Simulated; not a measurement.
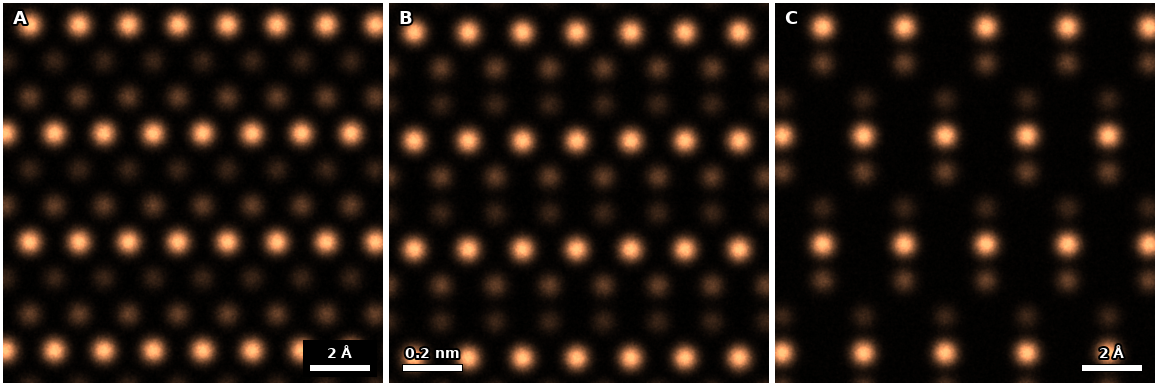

Three views of CmGeRh (P-6m2, No. 187) along different zone axes. The image is simulated as a sum over atoms of Z^1.6, blurred by a 0.62 Å probe (no channelling). Shot noise was added. Structure: the geometry relaxed at fixed volume with the program, DFT PBEsol, scalar-relativistic, plane waves, PAW; the starting structure was generated, so it need not be a known form of this composition.

```
CELL_PARAMETERS angstrom
4.29011 0.00000 0.00000
-2.14505 3.71534 0.00000
0.00000 0.00000 3.67907
ATOMIC_POSITIONS crystal
Cm 0.00000 0.00000 0.00000
Rh 0.66667 0.33333 0.50000
Ge 0.33333 0.66667 0.50000
```

**Match the panels to the zone axes [101], [102] and [201].**

A is [201]: projected cell 1.69 × 3.81 Å, 103°, plane group cm. B is [102]: projected cell 1.85 × 3.72 Å, 90°, plane group pm. C is [101]: projected cell 2.79 × 3.97 Å, 111°, plane group cm.

Run time: the PBEsol fixed-volume relaxation behind this (3 atoms in its input) took 73 s of wall time on 4 threads (processor not recorded). The program was a development build.
